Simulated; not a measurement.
The calculation's input:

```
crystal:
  lattice:
    - [-1.9823673357, 1.9823673357, 8.3796081865]
    - [1.9823673357, -1.9823673357, 8.3796081865]
    - [1.9823673357, 1.9823673357, -8.3796081865]
  atoms:
    - { symbol: "N", position: [0.0, 0.0, 0.0] }
    - { symbol: Ga, position: [0.5521183717, 0.0521183717, 0.5] }
    - { symbol: Sb, position: [0.6524764823, 0.6524764823, 0.0] }
    - { symbol: Ga, position: [0.25, 0.75, 0.5] }
    - { symbol: Sb, position: [0.3475235177, 0.3475235177, 0.0] }
    - { symbol: Ga, position: [0.9478816283, 0.4478816283, 0.5] }
kpoints:
  mp_grid: { grid: [10, 10, 10] }
  band_path:
    path:
      - [0.0, 0.0, 0.0]
      - [0.0, 0.0, 0.5]
      - [0.25, 0.25, 0.25]
      - [0.0, 0.5, 0.0]
      - [0.5, 0.5, -0.5]
      - [0.2639913896, 0.7360086104, -0.2639913896]
      - [-0.2639913896, 0.2639913896, 0.2639913896]
      - [-0.0279827792, 0.0279827792, 0.5]
      - [0.5, 0.5, -0.0279827792]
    npoints: 1
hamiltonian:
  xc: r2scan
scf:
  occupations: { method: fermi_dirac, width: 0.02 }
  n_extra_bands: 5
output:
  forces: true
  stress: true
  eigenvalues: true
  write_density: true
  write_potential: true
  elf: true
  volumetric_format: npy
```

Launched as:

```sh
dft run input.yaml --threads 4 --pin off --max-ram 6451MiB --backend cpu --events-out ev --progress --plain --runs-dir out
```

Below, planes, directions and counts refer to the conventional cell (a = 3.96 Å, b = 3.96 Å, c = 16.76 Å, α = 90.00°, β = 90.00°, γ = 90.00°).

Space group I-4m2; started from the ordered alloy on zincblende lattice prototype, which need not be the ambient phase.

All numbers below come from DFT, r2SCAN, plane waves, PAW.

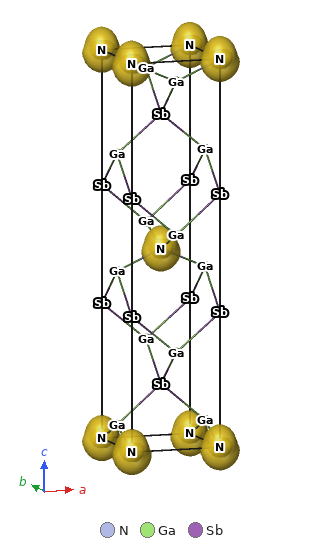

Ga3Sb2N. Isosurface of the ELF at 0.75 (yellow), seen slightly off an axis. Only the valence region is drawn (cores and ρ < 0.01 e/Å³ removed). Sticks mark near contacts.

Core electrons are frozen (PAW), and the valence fields are smoothed inside the atomic spheres.

Describe the localisation domains.

At this value the surface marks out two regions wrapped around N (the valence shell of each), counted in one cell of 12 atoms. Regions shared between cells count once.

Values along some short contacts:
Ga–N (2.17 Å): the ELF peaks at about 0.85 in the valence shell of N, 0.7 Å from its nucleus, and is about 0.45 at the midpoint. Ga–Sb (2.57 Å): the ELF peaks at about 0.70 between the atoms.

Run time: the r2SCAN single point behind this (6 atoms in its input) took 80 s of wall time on 4 threads of Intel Xeon at 2.5 GHz (Skylake/Cascade Lake), with a peak memory of 1.1 GiB. The host was shared, so the time is rough. The program was a development build.
